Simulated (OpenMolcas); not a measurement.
# Si2H6O7 (SMILES O[Si](O)(O)O[Si](O)(O)O): UB3LYP/ANO-RCC-VDZ (DKH2, RICD fitting, scramble 0.25)

Wanted: an energy scan of Si2H6O7. 

Program for the calculation: OpenMolcas 26.06.

1 further run of the same task is left out (set aside as unsound or not needed).

## (1) The system as given

The species is Si2H6O7 (15 atoms), meant as a singlet with charge 0. SMILES: `O[Si](O)(O)O[Si](O)(O)O`. Geometry: relaxed at PBE0-D4/def2-TZVP. This is one conformer, not always the lowest.

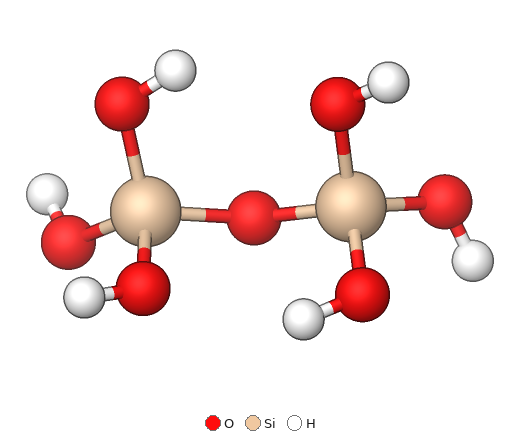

The structure, seen from a chosen angle (oxygen red, silicon light orange, hydrogen white).

## (2) The energy along one coordinate at UB3LYP/ANO-RCC-VDZ (DKH2, RICD fitting, scramble 0.25)

point1.xyz

```xyz
15
R = 2.89
O     -1.973405    -0.428731    -2.704025
Si    -1.699395    -1.911481    -2.085815
O     -1.892085    -2.997511    -3.274515
O     -2.706655    -2.308631    -0.854135
O     -0.226515    -1.962581    -1.394735
Si     0.287325    -1.184471    -0.060555
O     -0.062235     0.385089    -0.382515
O      1.885015    -1.312471     0.185625
O     -0.477065    -1.769371     1.254525
H     -0.705570     1.712520    -1.234420
H     -1.608565    -2.732811    -4.150685
H     -3.643845    -2.358081    -1.046605
H      0.178295     1.036899     0.277095
H      2.186535    -2.082501     0.669625
H     -1.375535    -2.071891     1.084145
```

calc.inp

```
&GATEWAY
  Coord=point1.xyz
  Basis=ANO-RCC-VDZ
  Group=NoSym
  RICD

&SEWARD

&SCF
  UHF
  KSDFT=B3LYP
  Scramble=0.25
  PrOrbitals=0
>>> ForEach K in (1, 2, 3, 4, 5, 6, 7, 8, 9)

&GATEWAY
  Coord=$CurrDir/point$K.xyz
  Basis=ANO-RCC-VDZ
  Group=NoSym
  RICD

&SEWARD

&SCF
  UHF
  KSDFT=B3LYP
  PrOrbitals=0
  FileOrb=$Project.UhfOrb
>>> EndDo
```

On the command line:

```sh
export MOLCAS_MEM=1860
pymolcas calc.inp > calc.log
```

What it wrote:

```text
--- Start Module: gateway ---
[...]
--- Stop Module: gateway /rc=_RC_ALL_IS_WELL_ ---
[...]
      Basis functions          101
[...]
       Convergence after  53 Iterations
[...]
::    Total KS-DFT energy                           -1110.8580734644
[...]
--- Start Module: seward ---
[...]
--- Stop Module: seward /rc=_RC_ALL_IS_WELL_ ---
[...]
--- Start Module: scf ---
[...]
       Convergence after   8 Iterations
[...]
::    Total KS-DFT energy                           -1111.0371775402
[...]
      Total spin, S                                    -0.0000000000
[...]
      Total electronic charge=   90.000000
      Total            charge=   -0.000000
[...]
      Dipole Moment (debye):
      Origin of the operator (angstrom)=    0.1251   -0.0010   -0.0071
                   X= -1.2557E+00               Y=  9.1371E-01               Z=  7.5298E-01           Total=  1.7259E+00
      Quadrupole Moment (debye*angstrom):
[...]
--- Stop Module: scf /rc=_RC_ALL_IS_WELL_ ---
[...]
```

It took 3.7 min on 1 thread of AMD EPYC 9R45 (Zen 5), shared host; peak memory 0.089 GiB.

The scan, from its lowest point:

| H10–O1 (Å) | energy (kJ/mol) |
| --- | --- |
| 2.890 | 514.5 |
| 2.312 | 445.5 |
| 1.926 | 366.6 |
| 1.638 | 264.1 |
| 1.397 | 151.8 |
| 1.204 | 56.9 |
| 1.060 | 5.3 |
| 0.963 | 0.0 |
| 0.867 | 44.3 |

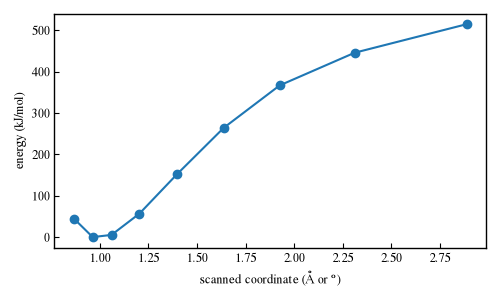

Energy along the scan.

## (3) What came out

Level: UB3LYP/ANO-RCC-VDZ (DKH2, RICD fitting, scramble 0.25).

| quantity | value |
| --- | --- |
| lowest energy of the scan | -1111.05406 Eh |
